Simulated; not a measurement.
# YHg2: one candidate structure, part 2 of 3

Aim: relax YHg2 from this start, CaC2 type (I4/mmm, No. 139), and see where it ends.

DFT PBE, scalar-relativistic, plane waves, PAW.

## Step 3: Coarse relaxation

The input, input.yaml:

```yaml
crystal:
  lattice:
    - [-2.2182333048, 2.2182333048, 3.6381307158]
    - [2.2182333048, -2.2182333048, 3.6381307158]
    - [2.2182333048, 2.2182333048, -3.6381307158]
  atoms:
    - { symbol: "Y", position: [0.0, 0.0, 0.0] }
    - { symbol: Hg, position: [0.593, 0.593, 0.0] }
    - { symbol: Hg, position: [0.407, 0.407, 0.0] }
basis:
  ecutwfc: 420
kpoints:
  mp_grid: { grid: [6, 6, 6] }
hamiltonian:
  xc: pbe
scf:
  occupations: { method: gaussian, width: 0.1 }
  lower_state_search: "off"
output:
  forces: true
  stress: true
  eigenvalues: true
relax:
  adjacent_minimum: "off"
  f_tol: 0.04
  max_steps: 70
  cell: { stress_tol: 0.4 }
```

Command:

```sh
$ dft run input.yaml --threads 1 --pin off --max-ram 2560MiB --backend cpu --events-out ev --progress --plain --runs-dir out
```

What it wrote:

```text
Warning: RAYON_NUM_THREADS=1 ignored (pool sized by the plan → 1); use --threads N
Engine: dft, aarch64-unknown-linux-gnu
Pseudopotentials: kind: paw
Pseudopotential: Y, paw, valence charge 11, recommended cutoff 420 eV (normal), Y.paw
Pseudopotential: Hg, paw, valence charge 20, recommended cutoff 420 eV (normal), Hg.paw
Functional definition: PBE
  parameter kappa = 0.804
  parameter beta = 0.06672455060314922
  exchange = pbe_x(kappa = kappa, mu = beta*pi^2/3)
  correlation = pbe_c(beta = beta)
Crystal: 3 atoms, lattice volume = 71.607 Å³
Basis set: ecut = 420 eV, 1373 PW (Γ), exchange–correlation on 72×72×72 points (8 copies of the dense FFT grid, shifted against one another)
Bands: 31, of which v1, the nominal top of the filled ones, is band 26 counted from 1 (25 counted from 0)
Symmetry: 16 space group operations
Space group: I4/mmm (ITA 139), of the structure as read, at distance tolerance 4.2e-5 Å
k-points: 30 of 216
Non-local potential: Y, projectors of the file, l = 0: 3, l = 1: 2, l = 2: 2, l = 3: 1
Non-local potential: Hg, projectors of the file, l = 0: 3, l = 1: 2, l = 2: 2, l = 3: 1
PAW form: soft (Blöchl's): semilocal exchange-correlation on the pseudo side does not see the compensation charge
PAW one-centre angular grid: Y, 590 points (default); XC on 64 Gauss nodes
PAW one-centre angular grid: Hg, 590 points (default); XC on 64 Gauss nodes
Initial density: superposition of atomic densities (neutral atoms: chi_scale 0, normalization atom), corrected by the library's trained network
Initial wavefunctions: pseudopotential atomic-orbital guess
Functional: x = pbe(κ = 0.804, μ = 0.2195149727645171), c = pbe(β = 0.06672455060314922)
SCF iter   1: F=—  HF=-31391.575844 eV  |F-HF|=—  |Δ(HF+E_count)|=         —  Δρ=1.73e-1  dr2=2.94e1  ethr=1.77e-3  ⟨swp⟩=5.4  Hψ=3879  notcnv=0
preconditioner: auto → Kerker (q_TF=auto, 2.578 Å⁻¹)  [metal: Δε(μ)=0.138 eV  Ē_g=12.961 eV  σ=0.100 eV  W_gap=0.49  n_scr=14 (ndim 8)  ℏωp=25.2 eV  f_vac=0.033  D(μ)=0.51/eV (n_scr^D=0)]
SCF iter   2: F=—  HF=-31385.107384 eV  |F-HF|=—  |Δ(HF+E_count)|=    6.47e0  Δρ=7.30e-2  dr2=2.78e0  ethr=1.77e-3  ⟨swp⟩=3.5  Hψ=2271  notcnv=0  defer=30
preconditioner: auto → LDOS  [metal: Δε(μ)=0.064 eV  Ē_g=14.122 eV  σ=0.100 eV  W_gap=0.35  n_scr=14 (ndim 8)  ℏωp=25.2 eV  f_vac=0.030  D(μ)=1.17/eV (n_scr^D=8)  β→1.0]
SCF iter   3: F=—  HF=-31384.358472 eV  |F-HF|=—  |Δ(HF+E_count)|=   7.49e-1  Δρ=2.46e-2  dr2=7.20e-1  ethr=1.77e-3  ⟨swp⟩=2.9  Hψ=2159  notcnv=0  defer=31
SCF iter   4: F=—  HF=-31384.193318 eV  |F-HF|=—  |Δ(HF+E_count)|=   1.65e-1  Δρ=4.65e-3  dr2=1.25e-2  ethr=1.41e-3  ⟨swp⟩=2.2  Hψ=1454  notcnv=0  defer=31
SCF iter   5: F=—  HF=-31384.194303 eV  |F-HF|=—  |Δ(HF+E_count)|=   9.85e-4  Δρ=1.17e-3  dr2=9.23e-4  ethr=2.45e-5  ⟨swp⟩=2.0  Hψ=1804  notcnv=0  defer=30
SCF iter   6: F=—  HF=-31384.194461 eV  |F-HF|=—  |Δ(HF+E_count)|=   1.58e-4  Δρ=3.21e-4  dr2=5.03e-5  ethr=1.81e-6  ⟨swp⟩=2.0  Hψ=1442  notcnv=0  defer=30
SCF iter   7: F=—  HF=-31384.194483 eV  |F-HF|=—  |Δ(HF+E_count)|=   2.22e-5  Δρ=9.54e-5  dr2=5.53e-6  ethr=9.86e-8  ⟨swp⟩=2.0  Hψ=1522  notcnv=0  defer=30
SCF iter   8: F=—  HF=-31384.194486 eV  |F-HF|=—  |Δ(HF+E_count)|=   2.34e-6  Δρ=2.69e-5  dr2=4.99e-7  ethr=1.08e-8  ⟨swp⟩=2.1  Hψ=1343  notcnv=0  defer=30
SCF iter   9: F=-31384.194486 eV  HF=-31384.194486 eV  |F-HF|=1.30e-8  |Δ(HF+E_count)|=   1.61e-7  Δρ=5.19e-6  dr2=2.63e-8  ethr=1.96e-10  ⟨swp⟩=11.9  Hψ=4109  notcnv=0
SCF 1 converged in 9 iterations: F = -31384.194486 eV  dr2 = 2.63e-8
relax step   1: F+E_penalty+E_count = -31384.19448596 eV  Δ(F+E_penalty+E_count) = +0.000e0 eV  max|allowed force component| = 4.179e2 eV/Å  Δτ_max = 0.0000 Å  P = +427.180 GPa  Ω = 71.607 Å³  (9 SCF iters, dr2 threshold 1.00e-7 eV, accepted)
Crystal: 3 atoms, lattice volume = 72.720 Å³
Basis set: ecut = 420 eV, 1429 PW (Γ), exchange–correlation on 72×72×72 points (8 copies of the dense FFT grid, shifted against one another)
Initial density: handed on by an earlier stage of this run
Initial wavefunctions: those handed on with the density
iter 1 solved again at ethr=2.31e-3 eV; its pass at ethr=3.10e-3 eV (dr2=1.18e0 eV) is discarded
SCF iter   1: F=—  HF=-31460.738497 eV  |F-HF|=—  |Δ(HF+E_count)|=         —  Δρ=6.19e-2  dr2=1.18e0  ethr=2.31e-3  ⟨swp⟩=1.0  Hψ=4988  notcnv=0
preconditioner: auto → Kerker (q_TF=auto, 2.572 Å⁻¹)  [metal: Δε(μ)=0.029 eV  Ē_g=13.242 eV  σ=0.100 eV  W_gap=0.16  n_scr=14 (ndim 8)  ℏωp=25.0 eV  f_vac=0.000  D(μ)=2.30/eV (n_scr^D=14)]
SCF iter   2: F=—  HF=-31460.575895 eV  |F-HF|=—  |Δ(HF+E_count)|=   1.63e-1  Δρ=3.35e-2  dr2=3.77e-1  ethr=2.31e-3  ⟨swp⟩=1.2  Hψ=937  notcnv=0
SCF iter   3: F=—  HF=-31460.538256 eV  |F-HF|=—  |Δ(HF+E_count)|=   3.76e-2  Δρ=2.73e-3  dr2=3.15e-3  ethr=7.40e-4  ⟨swp⟩=2.1  Hψ=1988  notcnv=0  defer=35
SCF iter   4: F=—  HF=-31460.537916 eV  |F-HF|=—  |Δ(HF+E_count)|=   3.40e-4  Δρ=6.58e-4  dr2=4.70e-4  ethr=6.17e-6  ⟨swp⟩=2.0  Hψ=1615  notcnv=0  defer=35
SCF iter   5: F=—  HF=-31460.537913 eV  |F-HF|=—  |Δ(HF+E_count)|=   2.59e-6  Δρ=2.47e-4  dr2=6.51e-5  ethr=9.21e-7  ⟨swp⟩=2.3  Hψ=1172  notcnv=0  defer=35
SCF iter   6: F=—  HF=-31460.537908 eV  |F-HF|=—  |Δ(HF+E_count)|=   5.04e-6  Δρ=6.48e-5  dr2=5.14e-6  ethr=1.28e-7  ⟨swp⟩=2.2  Hψ=1270  notcnv=0  defer=35
SCF iter   7: F=—  HF=-31460.537908 eV  |F-HF|=—  |Δ(HF+E_count)|=   1.84e-8  Δρ=3.44e-5  dr2=1.06e-6  ethr=1.01e-8  ⟨swp⟩=2.0  Hψ=1270  notcnv=0  defer=35
SCF iter   8: F=-31460.537908 eV  HF=-31460.537908 eV  |F-HF|=4.91e-9  |Δ(HF+E_count)|=   1.42e-7  Δρ=6.97e-6  dr2=3.72e-8  ethr=5.88e-10  ⟨swp⟩=9.4  Hψ=3626  notcnv=0
SCF 2 converged in 8 iterations: F = -31460.537908 eV  dr2 = 3.72e-8
relax step   2: F+E_penalty+E_count = -31460.53790805 eV  Δ(F+E_penalty+E_count) = -7.634e1 eV  max|allowed force component| = 6.404e1 eV/Å  Δτ_max = 0.1949 Å  P = +91.887 GPa  Ω = 72.720 Å³  energy of the carried Pulay correction = -6.912e-3 eV  (8 SCF iters, dr2 threshold 3.00e-7 eV, accepted)
Crystal: 3 atoms, lattice volume = 76.882 Å³
Basis set: ecut = 420 eV, 1517 PW (Γ), exchange–correlation on 72×72×72 points (8 copies of the dense FFT grid, shifted against one another)
iter 1 solved again at ethr=1.80e-4 eV; its pass at ethr=3.10e-3 eV (dr2=9.19e-2 eV) is discarded
SCF iter   1: F=—  HF=-31466.133906 eV  |F-HF|=—  |Δ(HF+E_count)|=         —  Δρ=8.48e-3  dr2=9.25e-2  ethr=1.80e-4  ⟨swp⟩=1.0  Hψ=4400  notcnv=0
preconditioner: auto → Kerker (q_TF=auto, 2.548 Å⁻¹)  [metal: Δε(μ)=0.033 eV  Ē_g=12.584 eV  σ=0.100 eV  W_gap=0.18  n_scr=14 (ndim 8)  ℏωp=24.3 eV  f_vac=0.000  D(μ)=2.92/eV (n_scr^D=22)]
SCF iter   2: F=—  HF=-31466.116907 eV  |F-HF|=—  |Δ(HF+E_count)|=   1.70e-2  Δρ=5.11e-3  dr2=3.40e-2  ethr=1.80e-4  ⟨swp⟩=1.4  Hψ=942  notcnv=0
SCF iter   3: F=—  HF=-31466.108060 eV  |F-HF|=—  |Δ(HF+E_count)|=   8.85e-3  Δρ=7.62e-4  dr2=4.27e-4  ethr=6.66e-5  ⟨swp⟩=2.0  Hψ=1345  notcnv=0
SCF iter   4: F=—  HF=-31466.107955 eV  |F-HF|=—  |Δ(HF+E_count)|=   1.05e-4  Δρ=2.00e-4  dr2=7.36e-5  ethr=8.37e-7  ⟨swp⟩=2.0  Hψ=1599  notcnv=0
SCF iter   5: F=—  HF=-31466.107937 eV  |F-HF|=—  |Δ(HF+E_count)|=   1.75e-5  Δρ=7.02e-5  dr2=5.34e-6  ethr=1.44e-7  ⟨swp⟩=2.5  Hψ=1297  notcnv=0
SCF iter   6: F=—  HF=-31466.107938 eV  |F-HF|=—  |Δ(HF+E_count)|=   6.07e-7  Δρ=2.38e-5  dr2=8.38e-7  ethr=1.05e-8  ⟨swp⟩=2.3  Hψ=1343  notcnv=0
SCF iter   7: F=-31466.107938 eV  HF=-31466.107938 eV  |F-HF|=1.19e-9  |Δ(HF+E_count)|=   9.17e-8  Δρ=8.31e-6  dr2=5.65e-8  ethr=5.88e-10  ⟨swp⟩=6.1  Hψ=3589  notcnv=0
SCF 3 converged in 7 iterations: F = -31466.107938 eV  dr2 = 5.65e-8
relax step   3: F+E_penalty+E_count = -31466.10793764 eV  Δ(F+E_penalty+E_count) = -5.570e0 eV  max|allowed force component| = 4.289e1 eV/Å  Δτ_max = 0.0077 Å  P = +59.377 GPa  Ω = 76.882 Å³  energy of the carried Pulay correction = -3.183e-2 eV  (7 SCF iters, dr2 threshold 3.00e-7 eV, accepted)
[... from here on, the SCF cycles and remarks between the steps are left out ...]
relax step   4: F+E_penalty+E_count = -31471.88856673 eV  Δ(F+E_penalty+E_count) = -5.781e0 eV  max|allowed force component| = 1.958e1 eV/Å  Δτ_max = 0.0474 Å  P = +26.757 GPa  Ω = 80.797 Å³  energy of the carried Pulay correction = -5.403e-2 eV  (7 SCF iters, dr2 threshold 3.00e-7 eV, accepted)
relax step   5: F+E_penalty+E_count = -31474.38345999 eV  Δ(F+E_penalty+E_count) = -2.495e0 eV  max|allowed force component| = 9.160e0 eV/Å  Δτ_max = 0.0442 Å  P = +11.200 GPa  Ω = 83.003 Å³  energy of the carried Pulay correction = -6.605e-2 eV  (7 SCF iters, dr2 threshold 3.00e-7 eV, accepted)
relax step   6: F+E_penalty+E_count = -31475.75266648 eV  Δ(F+E_penalty+E_count) = -1.369e0 eV  max|allowed force component| = 2.323e0 eV/Å  Δτ_max = 0.1015 Å  P = -0.167 GPa  Ω = 87.770 Å³  energy of the carried Pulay correction = -9.089e-2 eV  (7 SCF iters, dr2 threshold 3.00e-7 eV, accepted)
relax step   7: F+E_penalty+E_count = -31475.95928212 eV  Δ(F+E_penalty+E_count) = -2.066e-1 eV  max|allowed force component| = 1.388e0 eV/Å  Δτ_max = 0.0303 Å  P = -1.485 GPa  Ω = 87.301 Å³  energy of the carried Pulay correction = -8.851e-2 eV  (6 SCF iters, dr2 threshold 3.00e-7 eV, accepted)
relax step   8: F+E_penalty+E_count = -31476.33955891 eV  Δ(F+E_penalty+E_count) = -3.803e-1 eV  max|allowed force component| = 4.708e-1 eV/Å  Δτ_max = 0.0553 Å  P = +0.168 GPa  Ω = 79.575 Å³  energy of the carried Pulay correction = -4.722e-2 eV  (7 SCF iters, dr2 threshold 3.00e-7 eV, accepted)
relax step   9: F+E_penalty+E_count = -31476.48205339 eV  Δ(F+E_penalty+E_count) = -1.425e-1 eV  max|allowed force component| = 5.560e-1 eV/Å  Δτ_max = 0.0024 Å  P = +0.130 GPa  Ω = 75.946 Å³  energy of the carried Pulay correction = -2.634e-2 eV  (7 SCF iters, dr2 threshold 3.00e-7 eV, accepted)
relax step  10: F+E_penalty+E_count = -31476.49528077 eV  Δ(F+E_penalty+E_count) = -1.323e-2 eV  max|allowed force component| = 3.003e-1 eV/Å  Δτ_max = 0.0768 Å  P = -0.975 GPa  Ω = 76.515 Å³  energy of the carried Pulay correction = -2.968e-2 eV  (7 SCF iters, dr2 threshold 3.00e-7 eV, accepted)
relax step  11: F+E_penalty+E_count = -31476.51679624 eV  Δ(F+E_penalty+E_count) = -2.152e-2 eV  max|allowed force component| = 4.355e-2 eV/Å  Δτ_max = 0.0251 Å  P = +0.026 GPa  Ω = 75.316 Å³  energy of the carried Pulay correction = -2.262e-2 eV  (6 SCF iters, dr2 threshold 3.00e-7 eV, accepted)
relax step  12: F+E_penalty+E_count = -31476.51643525 eV  Δ(F+E_penalty+E_count) = +3.610e-4 eV  max|allowed force component| = 1.017e-3 eV/Å  Δτ_max = 0.0045 Å  P = +0.016 GPa  Ω = 75.438 Å³  energy of the carried Pulay correction = -2.334e-2 eV  (5 SCF iters, dr2 threshold 1.19e-7 eV, accepted)
relax step  13: F+E_penalty+E_count = -31476.59747848 eV  Δ(F+E_penalty+E_count) = -8.104e-2 eV  max|allowed force component| = 2.421e-2 eV/Å  Δτ_max = 0.0000 Å  P = +0.797 GPa  Ω = 75.438 Å³  stress off target by 3.80e0 GPa  SCF on the basis re-selected at this cell (its energy is not comparable with the rows above)  (7 SCF iters)
relax step  14: F+E_penalty+E_count = -31476.63715621 eV  Δ(F+E_penalty+E_count) = -3.968e-2 eV  max|allowed force component| = 5.343e-2 eV/Å  Δτ_max = 0.0037 Å  P = +0.134 GPa  Ω = 75.760 Å³  energy of the carried Pulay correction = -6.296e-5 eV  (6 SCF iters, dr2 threshold 3.00e-7 eV, accepted)
relax step  15: F+E_penalty+E_count = -31476.64566500 eV  Δ(F+E_penalty+E_count) = -8.509e-3 eV  max|allowed force component| = 5.561e-2 eV/Å  Δτ_max = 0.0182 Å  P = +0.476 GPa  Ω = 75.060 Å³  energy of the carried Pulay correction = +1.010e-4 eV  (7 SCF iters, dr2 threshold 3.00e-7 eV, accepted)
relax step  16: F+E_penalty+E_count = -31476.64744572 eV  Δ(F+E_penalty+E_count) = -1.781e-3 eV  max|allowed force component| = 1.702e-2 eV/Å  Δτ_max = 0.0045 Å  P = +0.014 GPa  Ω = 75.656 Å³  energy of the carried Pulay correction = -3.025e-5 eV  (5 SCF iters, dr2 threshold 3.00e-7 eV, accepted)
Basis set: ecut = 420 eV, 1493 PW (Γ), exchange–correlation on 80×80×80 points (8 copies of the dense FFT grid, shifted against one another)
iter 1 solved again at ethr=1.43e-8 eV; its pass at ethr=3.10e-3 eV (dr2=7.28e-6 eV) is discarded
SCF iter   1: F=—  HF=-31476.647202 eV  |F-HF|=—  |Δ(HF+E_count)|=         —  Δρ=2.43e-4  dr2=1.86e-6  ethr=1.43e-8  ⟨swp⟩=3.9  Hψ=5804  notcnv=0
preconditioner: auto → Kerker (q_TF=auto, 2.555 Å⁻¹)  [metal: Δε(μ)=0.066 eV  Ē_g=11.575 eV  σ=0.100 eV  W_gap=0.36  n_scr=22 (ndim 8)  ℏωp=24.5 eV  f_vac=0.000  D(μ)=2.41/eV (n_scr^D=14)]
SCF iter   2: F=—  HF=-31476.647367 eV  |F-HF|=—  |Δ(HF+E_count)|=   1.65e-4  Δρ=1.24e-4  dr2=4.95e-7  ethr=3.65e-9  ⟨swp⟩=1.1  Hψ=932  notcnv=0
SCF iter   3: F=—  HF=-31476.647426 eV  |F-HF|=—  |Δ(HF+E_count)|=   5.83e-5  Δρ=3.14e-6  dr2=5.41e-9  ethr=9.71e-10  ⟨swp⟩=2.0  Hψ=1329  notcnv=0
SCF iter   4: F=-31476.647426 eV  HF=-31476.647426 eV  |F-HF|=1.22e-9  |Δ(HF+E_count)|=   2.61e-9  Δρ=1.29e-6  dr2=1.40e-9  ethr=3.76e-12  ⟨swp⟩=5.0  Hψ=3226  notcnv=0
SCF 17 converged in 4 iterations: F = -31476.647426 eV  dr2 = 1.40e-9
relax step  17: F+E_penalty+E_count = -31476.64742551 eV  Δ(F+E_penalty+E_count) = +2.021e-5 eV  max|allowed force component| = 1.700e-2 eV/Å  Δτ_max = 0.0000 Å  P = +0.013 GPa  Ω = 75.656 Å³  stress off target by 1.50e-1 GPa  SCF on the basis re-selected at this cell (its energy is not comparable with the rows above)  (4 SCF iters)
basis re-selected at this cell: Δ(F+E_penalty+E_count) = +2.021e-5 eV, ΔP = -0.002 GPa vs the last step (what re-selecting the basis moved, of the pressure what is left beyond the Pulay correction that the steps carried, after the strain that the cell walked since its last selection, with what the two solves' SCF thresholds leave and, on support functions, any second-order correction that the steps lacked; it is no measure of the basis error at this ecutwfc). The dense FFT grid was sized anew with the basis: this SCF ran on 40×40×40 points, the steps before it on 36×36×36, so part of this shift can come from that change (see relax.cell in the input reference). This SCF's stress stands 1.50e-1 GPa from its target on what of the cell is left free (relax.cell.stress_tol is 4.00e-1 GPa) and its largest allowed force component is 1.70e-2 eV/Å (relax.f_tol is 4.00e-2 eV/Å): within both
SCF converged after 4 iterations
Free energy (F): -31476.647426 eV
Harris-Foulkes:  -31476.647426 eV  (|F-HF|=1.22e-9)
Internal energy: -31476.635365 eV  (E = F + TS)
E sigma→0 (E₀):  -31476.641395 eV
Entropy (-TS):   -0.012060 eV (-4.020 meV/atom)
Fermi energy:    13.917476 eV
--- Per-component energies (eV) ---
  E_band       = -913.342969
  E_kinetic    = 1512.590828
  E_local      = -6085.798072  (includes V_loc(G=0)·N_el)
  E_nonlocal   = 190.368643
  E_hartree    = 2565.054744
  E_xc         = -616.238699
  E_vxc        = -726.451620  (∫ρ·V_xc dr)
  E_paw        = -22712.293347  (= ΣΔE_a)
  E_vpaw       = -934.164760  (= ΣTr[D̂ρ^β])
  E_aug_tail   = 0.001878  (compensation charges beyond the density's cutoff)
  E_ewald      = -6330.321341
  E_smearing   = -0.012060  (= −TS)
  E_closure    = -0.000000  (closes the sum)
  Σ components = -31476.647426   (vs F -31476.647426, Δ=0.00e0)
--- Forces (eV/Å), atoms counted from 1 ---
  atom   1  Y     -0.00000000    -0.00000000     0.00000000
  atom   2  Hg    -0.00000000     0.00000000    -0.01700389
  atom   3  Hg     0.00000000    -0.00000000     0.01700389
  max |Σ_I F_I| component: 6.94e-18 eV/Å
--- Stress (GPa, compression-positive) ---
       -0.056311      -0.000000       0.000000
       -0.000000      -0.056311       0.000000
       -0.000000      -0.000000       0.150485
  P = ⅓ Tr σ = 0.0126 GPa (0.126 kbar)
--- Band table (eV; the first three rows and the last of 30) ---
  k-point 0: bands = ["-101.4607", "-101.4598", "-49.9140", "-49.8982", "-49.8708", "-49.8708", "-49.8593", "-49.8593", "-29.5908", "-9.6006", "-9.5074", "-9.5074", "5.4615", "6.1759", "6.3173", "6.4959", "6.5100", "6.6574", "6.6574", "6.7642", "6.7642", "6.8349", "7.2405", "12.1235", "12.8984", "14.1617", "14.6492", "14.6492", "16.8548", "19.0954", "19.4553"]
  k-point 1: bands = ["-101.4606", "-101.4599", "-49.9134", "-49.8994", "-49.8713", "-49.8672", "-49.8626", "-49.8591", "-29.5879", "-9.5947", "-9.5358", "-9.5330", "5.9277", "6.2217", "6.2924", "6.4218", "6.4795", "6.6281", "6.6756", "6.7023", "6.8908", "7.0002", "7.2656", "12.1831", "12.6079", "13.9568", "14.3815", "15.5739", "16.1577", "17.4414", "18.8771"]
  k-point 2: bands = ["-101.4605", "-101.4601", "-49.9117", "-49.9009", "-49.8723", "-49.8696", "-49.8608", "-49.8588", "-29.5821", "-9.5859", "-9.5851", "-9.5836", "5.9315", "6.2402", "6.3285", "6.4464", "6.5456", "6.6072", "6.7850", "6.8570", "7.0558", "7.2698", "8.3022", "11.8488", "12.4155", "12.6399", "14.5146", "15.1343", "15.1544", "18.8437", "18.9237"]
  k-point 29: bands = ["-101.4606", "-101.4600", "-49.9073", "-49.9049", "-49.8715", "-49.8715", "-49.8586", "-49.8586", "-29.5904", "-9.6114", "-9.5066", "-9.5066", "5.8870", "6.0386", "6.3954", "6.4005", "6.4005", "6.4235", "6.9805", "7.0173", "7.0173", "7.1510", "7.7610", "8.0711", "14.2232", "15.5711", "16.1364", "16.1364", "16.3963", "16.3963", "16.8328"]
--- Relaxed structure (15 steps of the walk, 15 accepted, 2 SCFs on fresh bases) ---
  F+E_penalty+E_count = -31476.64742551 eV   max|allowed force component| = 1.700e-2 eV/Å   (the final SCF, on the basis selected at the relaxed cell)
  cell:  # Å, volume = 75.6557 Å³
    - [-1.984199390605232, 1.984199390605232, 4.804089502790386]
    - [1.984199390605232, -1.984199390605232, 4.804089502790386]
    - [1.984199390605232, 1.984199390605232, -4.804089502790386]
  atoms:
    - { symbol: Y, position: [-6.357563307417163e-19, -6.35756330741716e-19, 2.583642890507764e-34] }
    - { symbol: Hg, position: [0.6677112324016417, 0.6677112324016417, -1.1505732336116952e-34] }
    - { symbol: Hg, position: [0.3322887675983584, 0.3322887675983584, -1.1673230433649362e-34] }
```

Run time: 72 s. Hardware: 1 thread of Arm Neoverse V1, shared host; peak memory 0.39 GiB.

Relaxation path:

| step | energy from step 1 (eV/cell) | largest force component (eV/Å) | pressure (GPa) | volume (Å³) |
| --- | --- | --- | --- | --- |
| 1 | 0.0000 | 417.8601 | 427.18 | 71.61 |
| 2 | -76.3434 | 64.0357 | 91.89 | 72.72 |
| 3 | -81.9135 | 42.8929 | 59.38 | 76.88 |
| 4 | -87.6941 | 19.5787 | 26.76 | 80.80 |
| 5 | -90.1890 | 9.1604 | 11.20 | 83.00 |
| 6 | -91.5582 | 2.3229 | -0.17 | 87.77 |
| 7 | -91.7648 | 1.3880 | -1.49 | 87.30 |
| 8 | -92.1451 | 0.4708 | 0.17 | 79.57 |
| 9 | -92.2876 | 0.5560 | 0.13 | 75.95 |
| 10 | -92.3008 | 0.3003 | -0.97 | 76.51 |
| 11 | -92.3223 | 0.0435 | 0.03 | 75.32 |
| 12 | -92.3219 | 0.0010 | 0.02 | 75.44 |
| 13 | -92.4030 | 0.0242 | 0.80 | 75.44 |
| 14 | -92.4427 | 0.0534 | 0.13 | 75.76 |
| 15 | -92.4512 | 0.0556 | 0.48 | 75.06 |
| 16 | -92.4530 | 0.0170 | 0.01 | 75.66 |
| 17 | -92.4529 | 0.0170 | 0.01 | 75.66 |

Step 1 is the start. Steps 13, 17 each repeat the geometry before them on a plane-wave basis chosen anew, so the energy can jump there without any move.

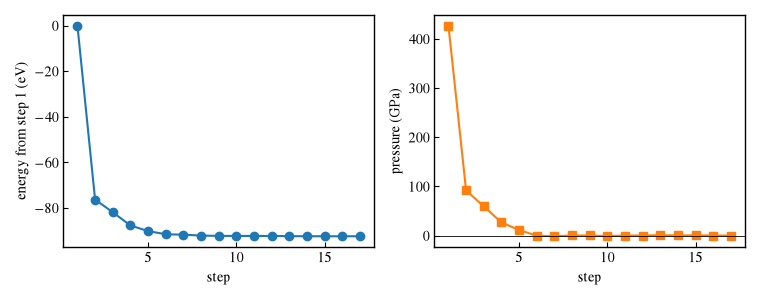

Energy and pressure along the relaxation.

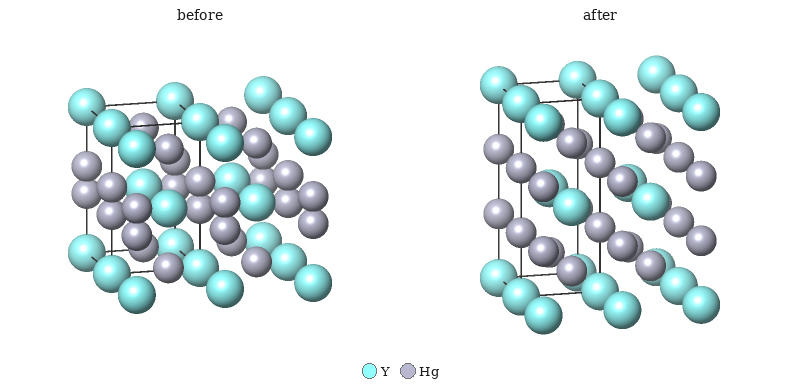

Before and after, at one scale.

Lengths and angles in the start's conventional setting:

|  | before | after | change |
| --- | --- | --- | --- |
| a (Å) | 4.436 | 3.968 | -10.6 % |
| b (Å) | 4.436 | 3.968 | -10.6 % |
| c (Å) | 7.276 | 9.608 | +32.0 % |
| volume (Å³/atom) | 23.87 | 25.22 | +5.7 % |
| shortest distance (Å) | 1.353 | 3.193 | +135.9 % |
| space group (0.01 Å) | I4/mmm | I4/mmm | same |

Forces and stress were held to the start's 16 operations: a distortion of lower symmetry was not tested.

[end of part 2 of 3]
